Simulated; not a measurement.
# A breaking trace: apex to apex contact, between Rh (111) faces with pyramids, part 6 of 7

Aim: conductance and force as the electrodes are drawn apart.

DFT PBE, plane waves, PAW; relaxation of a junction, electrodes held but for their tips (the session's first sound run).

So far, conductance of the junction (G₀): step 3 (transmission, displacement 0 Å) 2.25; step 7 (displacement 0.6 Å) 1.10; step 9 (displacement 0.9 Å) 0.811; step 11 (displacement 1.2 Å) 0.551; step 13 (displacement 1.5 Å) 0.339.

### Step 14. Relaxing the junction, displacement 1.9 Å

This step: DFT PBE, plane waves, PAW; relaxation of a junction, electrodes held but for their tips.

The electrodes are moved to a displacement of 1.9 Å, starting from the last relaxed geometry, with the added length put in thirds behind each tip atom and into one gap between the tips; the free atoms then relax.

The cell differs from the one that the last finished run ended in (c 23.529 → 23.929 Å).

Contents of input.yaml:

```yaml
crystal:
  lattice:
    - [8.1246569158, 0.0, 0.0]
    - [4.0623284579, 7.0361592861, 0.0]
    - [0.0, 0.0, 23.9290856394]
  atoms:
    - { symbol: Rh, position: [0.722222222, 0.722222222, 0.0] }
    - { symbol: Rh, position: [0.722222222, 0.055555556, 0.0] }
    - { symbol: Rh, position: [0.722222222, 0.388888889, 0.0] }
    - { symbol: Rh, position: [0.055555556, 0.722222222, 0.0] }
    - { symbol: Rh, position: [0.055555556, 0.055555556, 0.0] }
    - { symbol: Rh, position: [0.055555556, 0.388888889, 0.0] }
    - { symbol: Rh, position: [0.388888889, 0.722222222, 0.0] }
    - { symbol: Rh, position: [0.388888889, 0.055555556, 0.0] }
    - { symbol: Rh, position: [0.388888889, 0.388888889, 0.0] }
    - { symbol: Rh, position: [0.833333333, 0.833333333, 0.092408526] }
    - { symbol: Rh, position: [0.833333333, 0.166666667, 0.092408526] }
    - { symbol: Rh, position: [0.833333333, 0.5, 0.092408526] }
    - { symbol: Rh, position: [0.166666667, 0.833333333, 0.092408526] }
    - { symbol: Rh, position: [0.166666667, 0.166666667, 0.092408526] }
    - { symbol: Rh, position: [0.166666667, 0.5, 0.092408526] }
    - { symbol: Rh, position: [0.5, 0.833333333, 0.092408526] }
    - { symbol: Rh, position: [0.5, 0.166666667, 0.092408526] }
    - { symbol: Rh, position: [0.5, 0.5, 0.092408526] }
    - { symbol: Rh, position: [0.944444444, 0.944444444, 0.184817052] }
    - { symbol: Rh, position: [0.944444444, 0.277777778, 0.184817052] }
    - { symbol: Rh, position: [0.944444444, 0.611111111, 0.184817052] }
    - { symbol: Rh, position: [0.277777778, 0.944444444, 0.184817052] }
    - { symbol: Rh, position: [0.277777778, 0.277777778, 0.184817052] }
    - { symbol: Rh, position: [0.277777778, 0.611111111, 0.184817052] }
    - { symbol: Rh, position: [0.611111111, 0.944444444, 0.184817052] }
    - { symbol: Rh, position: [0.611111111, 0.277777778, 0.184817052] }
    - { symbol: Rh, position: [0.611111111, 0.611111111, 0.184817052] }
    - { symbol: Rh, position: [0.394433057, 0.394433057, 0.271517678] }
    - { symbol: Rh, position: [0.711133885, 0.394433057, 0.271517678] }
    - { symbol: Rh, position: [0.394433057, 0.711133885, 0.271517678] }
    - { symbol: Rh, position: [0.5, 0.5, 0.361594048] }
    - { symbol: Rh, position: [0.5, 0.5, 0.545997426] }
    - { symbol: Rh, position: [0.605566943, 0.605566943, 0.636073796] }
    - { symbol: Rh, position: [0.288866115, 0.605566943, 0.636073796] }
    - { symbol: Rh, position: [0.605566943, 0.288866115, 0.636073796] }
    - { symbol: Rh, position: [0.388888889, 0.388888889, 0.722774422] }
    - { symbol: Rh, position: [0.388888889, 0.722222222, 0.722774422] }
    - { symbol: Rh, position: [0.388888889, 0.055555556, 0.722774422] }
    - { symbol: Rh, position: [0.722222222, 0.388888889, 0.722774422] }
    - { symbol: Rh, position: [0.722222222, 0.722222222, 0.722774422] }
    - { symbol: Rh, position: [0.722222222, 0.055555556, 0.722774422] }
    - { symbol: Rh, position: [0.055555556, 0.388888889, 0.722774422] }
    - { symbol: Rh, position: [0.055555556, 0.722222222, 0.722774422] }
    - { symbol: Rh, position: [0.055555556, 0.055555556, 0.722774422] }
    - { symbol: Rh, position: [0.5, 0.5, 0.815182948] }
    - { symbol: Rh, position: [0.5, 0.833333333, 0.815182948] }
    - { symbol: Rh, position: [0.5, 0.166666667, 0.815182948] }
    - { symbol: Rh, position: [0.833333333, 0.5, 0.815182948] }
    - { symbol: Rh, position: [0.833333333, 0.833333333, 0.815182948] }
    - { symbol: Rh, position: [0.833333333, 0.166666667, 0.815182948] }
    - { symbol: Rh, position: [0.166666667, 0.5, 0.815182948] }
    - { symbol: Rh, position: [0.166666667, 0.833333333, 0.815182948] }
    - { symbol: Rh, position: [0.166666667, 0.166666667, 0.815182948] }
    - { symbol: Rh, position: [0.611111111, 0.611111111, 0.907591474] }
    - { symbol: Rh, position: [0.611111111, 0.944444444, 0.907591474] }
    - { symbol: Rh, position: [0.611111111, 0.277777778, 0.907591474] }
    - { symbol: Rh, position: [0.944444444, 0.611111111, 0.907591474] }
    - { symbol: Rh, position: [0.944444444, 0.944444444, 0.907591474] }
    - { symbol: Rh, position: [0.944444444, 0.277777778, 0.907591474] }
    - { symbol: Rh, position: [0.277777778, 0.611111111, 0.907591474] }
    - { symbol: Rh, position: [0.277777778, 0.944444444, 0.907591474] }
    - { symbol: Rh, position: [0.277777778, 0.277777778, 0.907591474] }
kpoints:
  mp_grid: { grid: [2, 2, 1] }
scf:
  occupations: { method: fermi_dirac, width: 0.1 }
hamiltonian:
  xc: pbe
relax:
  constraints:
    - { sites: [0, 1, 2, 3, 4, 5, 6, 7, 8, 9, 10, 11, 12, 13, 14, 15, 16, 17, 18, 19, 20, 21, 22, 23, 24, 25, 26, 35, 36, 37, 38, 39, 40, 41, 42, 43, 44, 45, 46, 47, 48, 49, 50, 51, 52, 53, 54, 55, 56, 57, 58, 59, 60, 61] }
  f_tol: 0.05
  max_steps: 45
```

Started as:

```bash
dft run input.yaml --threads 16 --pin off --max-ram 61440MiB --backend cuda --events-out ev --progress --plain --runs-dir out --max-vram 78GiB
```

Numbers of over 12 decimals in the logs are rounded to 6 here.

Output:

```text
[...]
Crystal: 62 atoms, lattice volume = 1367.939 Å³
Basis set: ecut = 420 eV, 26773 PW (Γ), exchange–correlation on 120×120×320 points (8 copies of the dense FFT grid, shifted against one another)
Bands: 633, of which v1, the nominal top of the filled ones, is band 527 counted from 1 (526 counted from 0)
Symmetry: 12 space group operations
[...]
k-points: 2 of 4
[...]
- { symbol: Rh, position: [0.722222, 0.388889, 0.0] }
    - { symbol: Rh, position: [0.055556, 0.722222, 0.0] }
    - { symbol: Rh, position: [0.055556, 0.055556, 0.0] }
    - { symbol: Rh, position: [0.055556, 0.388889, 0.0] }
    - { symbol: Rh, position: [0.388889, 0.722222, 0.0] }
    - { symbol: Rh, position: [0.388889, 0.055556, 0.0] }
[...]
- { symbol: Rh, position: [0.944444, 0.277778, 0.907591474] }
    - { symbol: Rh, position: [0.277777778, 0.611111, 0.907591474] }
    - { symbol: Rh, position: [0.277778, 0.944444, 0.907591474] }
    - { symbol: Rh, position: [0.277778, 0.277778, 0.907591474] }
[key lines of the parts left out:]
SCF converged after 5 iterations
```

Wall time 3.4 s (1 × NVIDIA GB200 with 16 threads of Arm Neoverse V2, shared host); peak memory 1.5 GiB; 7.8 s of CPU time.

The largest force component on a free atom ends at 0.037 eV/Å, under the limit of 0.05. The apex atoms end 4.70 Å apart.

### Step 15. Transmission between the leads, displacement 1.9 Å

This step: DFT PBE, plane waves, PAW; transmission of a junction between electrodes.

The transmission is computed for this geometry in the same way.

Contents of input.yaml:

```yaml
crystal:
  lattice:
    - [8.1246569158, 0.0, 0.0]
    - [4.0623284579, 7.0361592861, 0.0]
    - [0.0, 0.0, 23.9290856394]
  atoms:
    - { symbol: Rh, position: [0.722222222, 0.722222222, 0.0] }
    - { symbol: Rh, position: [0.722222222, 0.055555556, 0.0] }
    - { symbol: Rh, position: [0.722222222, 0.388888889, 0.0] }
    - { symbol: Rh, position: [0.055555556, 0.722222222, 0.0] }
    - { symbol: Rh, position: [0.0555555557, 0.0555555557, 0.0] }
    - { symbol: Rh, position: [0.0555555557, 0.3888888887, 0.0] }
    - { symbol: Rh, position: [0.388888889, 0.722222222, 0.0] }
    - { symbol: Rh, position: [0.3888888887, 0.0555555557, 0.0] }
    - { symbol: Rh, position: [0.388888889, 0.388888889, 0.0] }
    - { symbol: Rh, position: [0.8333333333, 0.8333333333, 0.092408526] }
    - { symbol: Rh, position: [0.833333333, 0.166666667, 0.092408526] }
    - { symbol: Rh, position: [0.833333333, 0.5, 0.092408526] }
    - { symbol: Rh, position: [0.166666667, 0.833333333, 0.092408526] }
    - { symbol: Rh, position: [0.1666666667, 0.1666666667, 0.092408526] }
    - { symbol: Rh, position: [0.166666667, 0.5, 0.092408526] }
    - { symbol: Rh, position: [0.5, 0.833333333, 0.092408526] }
    - { symbol: Rh, position: [0.5, 0.166666667, 0.092408526] }
    - { symbol: Rh, position: [0.5, 0.5, 0.092408526] }
    - { symbol: Rh, position: [0.9444444443, 0.9444444443, 0.184817052] }
    - { symbol: Rh, position: [0.944444444, 0.277777778, 0.184817052] }
    - { symbol: Rh, position: [0.9444444443, 0.6111111113, 0.184817052] }
    - { symbol: Rh, position: [0.277777778, 0.944444444, 0.184817052] }
    - { symbol: Rh, position: [0.277777778, 0.277777778, 0.184817052] }
    - { symbol: Rh, position: [0.277777778, 0.611111111, 0.184817052] }
    - { symbol: Rh, position: [0.6111111113, 0.9444444443, 0.184817052] }
    - { symbol: Rh, position: [0.611111111, 0.277777778, 0.184817052] }
    - { symbol: Rh, position: [0.611111111, 0.611111111, 0.184817052] }
    - { symbol: Rh, position: [0.3944435682, 0.3944435682, 0.2714095091] }
    - { symbol: Rh, position: [0.7111128636, 0.3944435682, 0.2714095091] }
    - { symbol: Rh, position: [0.3944435682, 0.7111128636, 0.2714095091] }
    - { symbol: Rh, position: [0.5, 0.5, 0.3556814319] }
    - { symbol: Rh, position: [0.5, 0.5, 0.5519100421] }
    - { symbol: Rh, position: [0.6055564318, 0.6055564318, 0.6361819649] }
    - { symbol: Rh, position: [0.2888871364, 0.6055564318, 0.6361819649] }
    - { symbol: Rh, position: [0.6055564318, 0.2888871364, 0.6361819649] }
    - { symbol: Rh, position: [0.388888889, 0.388888889, 0.722774422] }
    - { symbol: Rh, position: [0.388888889, 0.722222222, 0.722774422] }
    - { symbol: Rh, position: [0.3888888887, 0.0555555557, 0.722774422] }
    - { symbol: Rh, position: [0.722222222, 0.388888889, 0.722774422] }
    - { symbol: Rh, position: [0.722222222, 0.722222222, 0.722774422] }
    - { symbol: Rh, position: [0.722222222, 0.055555556, 0.722774422] }
    - { symbol: Rh, position: [0.0555555557, 0.3888888887, 0.722774422] }
    - { symbol: Rh, position: [0.055555556, 0.722222222, 0.722774422] }
    - { symbol: Rh, position: [0.0555555557, 0.0555555557, 0.722774422] }
    - { symbol: Rh, position: [0.5, 0.5, 0.815182948] }
    - { symbol: Rh, position: [0.5, 0.833333333, 0.815182948] }
    - { symbol: Rh, position: [0.5, 0.166666667, 0.815182948] }
    - { symbol: Rh, position: [0.833333333, 0.5, 0.815182948] }
    - { symbol: Rh, position: [0.8333333333, 0.8333333333, 0.815182948] }
    - { symbol: Rh, position: [0.833333333, 0.166666667, 0.815182948] }
    - { symbol: Rh, position: [0.166666667, 0.5, 0.815182948] }
    - { symbol: Rh, position: [0.166666667, 0.833333333, 0.815182948] }
    - { symbol: Rh, position: [0.1666666667, 0.1666666667, 0.815182948] }
    - { symbol: Rh, position: [0.611111111, 0.611111111, 0.907591474] }
    - { symbol: Rh, position: [0.6111111113, 0.9444444443, 0.907591474] }
    - { symbol: Rh, position: [0.611111111, 0.277777778, 0.907591474] }
    - { symbol: Rh, position: [0.9444444443, 0.6111111113, 0.907591474] }
    - { symbol: Rh, position: [0.9444444443, 0.9444444443, 0.907591474] }
    - { symbol: Rh, position: [0.944444444, 0.277777778, 0.907591474] }
    - { symbol: Rh, position: [0.277777778, 0.611111111, 0.907591474] }
    - { symbol: Rh, position: [0.277777778, 0.944444444, 0.907591474] }
    - { symbol: Rh, position: [0.277777778, 0.277777778, 0.907591474] }
kpoints:
  mp_grid: { grid: [4, 4, 1] }
scf:
  occupations: { method: fermi_dirac, width: 0.1 }
hamiltonian:
  xc: pbe
output:
  transmission:
    leads: [[53, 0]]
    e_range: [-0.42, 0.42]
    de: 0.035
    kmesh: [4, 4]
  write_potential: true
  write_density: true
  volumetric_format: npy
```

Output:

```text
[...]
Crystal: 62 atoms, lattice volume = 1367.939 Å³
Basis set: ecut = 420 eV, 26773 PW (Γ)
Bands: 633, of which v1, the nominal top of the filled ones, is band 527 counted from 1 (526 counted from 0)
Symmetry: 12 space group operations
[...]
k-points: 4 of 16
[...]
transmission: 176 of 176 steps passed
[...]
SCF converged after 10 iterations
[...]
--- Transmission ---
  basis      : 499 plane waves across, 44 finite elements along
  points     : 4, standing for a mesh of 4 x 4
  on the GPU : 4 of these points
[...]
filled         : 22.4 meV under the level at which it is neutral
    channels       : 1.462500e1 a spin
[...]
junction   : crystal 0 to crystal 0, -0.41 to 21.31 Å
    transmission   : 1.784327e-1 a spin
[...]
resistance     : 4.4682e-2 Ω µm² beyond half of each lead's own
```

Wall time 1.9 min (1 × NVIDIA GB200 with 16 threads); peak memory 6.4 GiB; 16 min of CPU time.

The conductance is 0.163 G₀. The conductance is 0.48 times that of the last run that gave one. The lead's Hamiltonian steps by 29.5 meV, which the program calls too much for a lead. The largest term of the program's error estimate is 75 %, from band edges of the leads and from resonances.

### Step 16. Relaxing the junction, displacement 2.4 Å

This step: DFT PBE, plane waves, PAW; relaxation of a junction, electrodes held but for their tips.

The electrodes are moved to a displacement of 2.4 Å, starting from the last relaxed geometry, with the added length put in thirds behind each tip atom and into one gap between the tips; the free atoms then relax.

The cell differs from the one that the last finished run ended in (c 23.929 → 24.429 Å).

Contents of input.yaml:

```yaml
crystal:
  lattice:
    - [8.1246569158, 0.0, 0.0]
    - [4.0623284579, 7.0361592861, 0.0]
    - [0.0, 0.0, 24.4290856394]
  atoms:
    - { symbol: Rh, position: [0.722222222, 0.722222222, 0.0] }
    - { symbol: Rh, position: [0.722222222, 0.055555556, 0.0] }
    - { symbol: Rh, position: [0.722222222, 0.388888889, 0.0] }
    - { symbol: Rh, position: [0.055555556, 0.722222222, 0.0] }
    - { symbol: Rh, position: [0.055555556, 0.055555556, 0.0] }
    - { symbol: Rh, position: [0.055555556, 0.388888889, 0.0] }
    - { symbol: Rh, position: [0.388888889, 0.722222222, 0.0] }
    - { symbol: Rh, position: [0.388888889, 0.055555556, 0.0] }
    - { symbol: Rh, position: [0.388888889, 0.388888889, 0.0] }
    - { symbol: Rh, position: [0.833333333, 0.833333333, 0.090517163] }
    - { symbol: Rh, position: [0.833333333, 0.166666667, 0.090517163] }
    - { symbol: Rh, position: [0.833333333, 0.5, 0.090517163] }
    - { symbol: Rh, position: [0.166666667, 0.833333333, 0.090517163] }
    - { symbol: Rh, position: [0.166666667, 0.166666667, 0.090517163] }
    - { symbol: Rh, position: [0.166666667, 0.5, 0.090517163] }
    - { symbol: Rh, position: [0.5, 0.833333333, 0.090517163] }
    - { symbol: Rh, position: [0.5, 0.166666667, 0.090517163] }
    - { symbol: Rh, position: [0.5, 0.5, 0.090517163] }
    - { symbol: Rh, position: [0.944444444, 0.944444444, 0.181034326] }
    - { symbol: Rh, position: [0.944444444, 0.277777778, 0.181034326] }
    - { symbol: Rh, position: [0.944444444, 0.611111111, 0.181034326] }
    - { symbol: Rh, position: [0.277777778, 0.944444444, 0.181034326] }
    - { symbol: Rh, position: [0.277777778, 0.277777778, 0.181034326] }
    - { symbol: Rh, position: [0.277777778, 0.611111111, 0.181034326] }
    - { symbol: Rh, position: [0.611111111, 0.944444444, 0.181034326] }
    - { symbol: Rh, position: [0.611111111, 0.277777778, 0.181034326] }
    - { symbol: Rh, position: [0.611111111, 0.611111111, 0.181034326] }
    - { symbol: Rh, position: [0.394443568, 0.394443568, 0.265854461] }
    - { symbol: Rh, position: [0.711112864, 0.394443568, 0.265854461] }
    - { symbol: Rh, position: [0.394443568, 0.711112864, 0.265854461] }
    - { symbol: Rh, position: [0.5, 0.5, 0.355224024] }
    - { symbol: Rh, position: [0.5, 0.5, 0.554258812] }
    - { symbol: Rh, position: [0.605556432, 0.605556432, 0.643628376] }
    - { symbol: Rh, position: [0.288887136, 0.605556432, 0.643628376] }
    - { symbol: Rh, position: [0.605556432, 0.288887136, 0.643628376] }
    - { symbol: Rh, position: [0.388888889, 0.388888889, 0.72844851] }
    - { symbol: Rh, position: [0.388888889, 0.722222222, 0.72844851] }
    - { symbol: Rh, position: [0.388888889, 0.055555556, 0.72844851] }
    - { symbol: Rh, position: [0.722222222, 0.388888889, 0.72844851] }
    - { symbol: Rh, position: [0.722222222, 0.722222222, 0.72844851] }
    - { symbol: Rh, position: [0.722222222, 0.055555556, 0.72844851] }
    - { symbol: Rh, position: [0.055555556, 0.388888889, 0.72844851] }
    - { symbol: Rh, position: [0.055555556, 0.722222222, 0.72844851] }
    - { symbol: Rh, position: [0.055555556, 0.055555556, 0.72844851] }
    - { symbol: Rh, position: [0.5, 0.5, 0.818965674] }
    - { symbol: Rh, position: [0.5, 0.833333333, 0.818965674] }
    - { symbol: Rh, position: [0.5, 0.166666667, 0.818965674] }
    - { symbol: Rh, position: [0.833333333, 0.5, 0.818965674] }
    - { symbol: Rh, position: [0.833333333, 0.833333333, 0.818965674] }
    - { symbol: Rh, position: [0.833333333, 0.166666667, 0.818965674] }
    - { symbol: Rh, position: [0.166666667, 0.5, 0.818965674] }
    - { symbol: Rh, position: [0.166666667, 0.833333333, 0.818965674] }
    - { symbol: Rh, position: [0.166666667, 0.166666667, 0.818965674] }
    - { symbol: Rh, position: [0.611111111, 0.611111111, 0.909482837] }
    - { symbol: Rh, position: [0.611111111, 0.944444444, 0.909482837] }
    - { symbol: Rh, position: [0.611111111, 0.277777778, 0.909482837] }
    - { symbol: Rh, position: [0.944444444, 0.611111111, 0.909482837] }
    - { symbol: Rh, position: [0.944444444, 0.944444444, 0.909482837] }
    - { symbol: Rh, position: [0.944444444, 0.277777778, 0.909482837] }
    - { symbol: Rh, position: [0.277777778, 0.611111111, 0.909482837] }
    - { symbol: Rh, position: [0.277777778, 0.944444444, 0.909482837] }
    - { symbol: Rh, position: [0.277777778, 0.277777778, 0.909482837] }
kpoints:
  mp_grid: { grid: [2, 2, 1] }
scf:
  occupations: { method: fermi_dirac, width: 0.1 }
hamiltonian:
  xc: pbe
relax:
  constraints:
    - { sites: [0, 1, 2, 3, 4, 5, 6, 7, 8, 9, 10, 11, 12, 13, 14, 15, 16, 17, 18, 19, 20, 21, 22, 23, 24, 25, 26, 35, 36, 37, 38, 39, 40, 41, 42, 43, 44, 45, 46, 47, 48, 49, 50, 51, 52, 53, 54, 55, 56, 57, 58, 59, 60, 61] }
  f_tol: 0.05
  max_steps: 45
```

Output:

```text
[...]
Crystal: 62 atoms, lattice volume = 1396.522 Å³
Basis set: ecut = 420 eV, 27279 PW (Γ), exchange–correlation on 120×120×360 points (8 copies of the dense FFT grid, shifted against one another)
Bands: 633, of which v1, the nominal top of the filled ones, is band 527 counted from 1 (526 counted from 0)
Symmetry: 12 space group operations
[...]
k-points: 2 of 4
[...]
- { symbol: Rh, position: [0.388889, 0.055556, -1.6129031969780794e-10] }
    - { symbol: Rh, position: [0.388889, 0.388889, -1.6129031969780794e-10] }
    - { symbol: Rh, position: [0.833333, 0.833333, 0.090517] }
    - { symbol: Rh, position: [0.833333333, 0.166667, 0.090517] }
    - { symbol: Rh, position: [0.833333, 0.500000, 0.090517] }
[...]
- { symbol: Rh, position: [0.944444, 0.277778, 0.909483] }
    - { symbol: Rh, position: [0.277777778, 0.611111, 0.909483] }
    - { symbol: Rh, position: [0.277778, 0.944444, 0.909483] }
    - { symbol: Rh, position: [0.277778, 0.277778, 0.909483] }
[key lines of the parts left out:]
SCF converged after 6 iterations
```

Run time: 3.4 s. Hardware: 1 × NVIDIA GB200 with 16 threads; peak memory 1.6 GiB.

The largest force component on a free atom ends at 0.002 eV/Å, under the limit of 0.05. The apex atoms end 5.20 Å apart.

### Step 17. Side by side

Times are for 1 × NVIDIA GB200 with 16 threads of Arm Neoverse V2, shared host. The series side by side:

```csv
no.,displacement (Å),energy at zero smearing less the lowest (eV),time,memory (GiB)
1,0,0,4.1 s,1.5
2,0.3,0.3843,5.8 s,1.6
3,0.6,0.6748,5.1 s,1.5
4,0.9,0.8650,3 s,1.5
5,1.2,0.9782,4.3 s,1.5
6,1.5,1.044,3.3 s,1.5
7,1.9,1.088,3.4 s,1.5
8,2.4,1.110,3.4 s,1.6
```

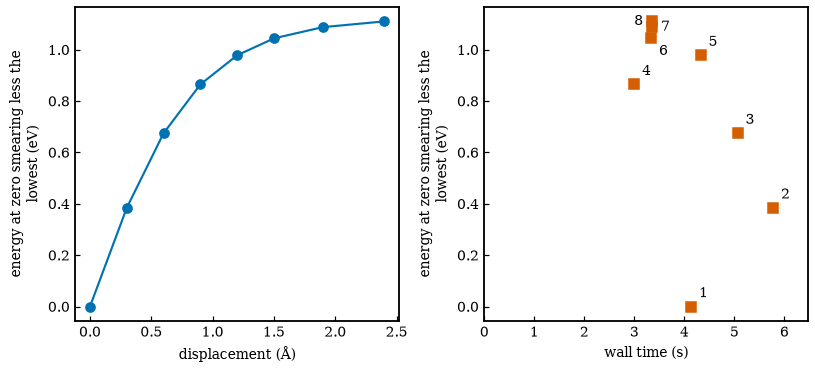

The series as plots; the last panel sets the first result against cost, with the runs numbered as in the table.

[end of part 6 of 7]

[Logs are printed without paths, hosts, clocks, repeated set-up lines and the standing remarks that a program may print on its own settings, such as how far it seeks lower states.]

[Hosts, paths, dates, database ids (printed as entryN), source tags and the programs' standing remarks are cut or masked in the printed files.]
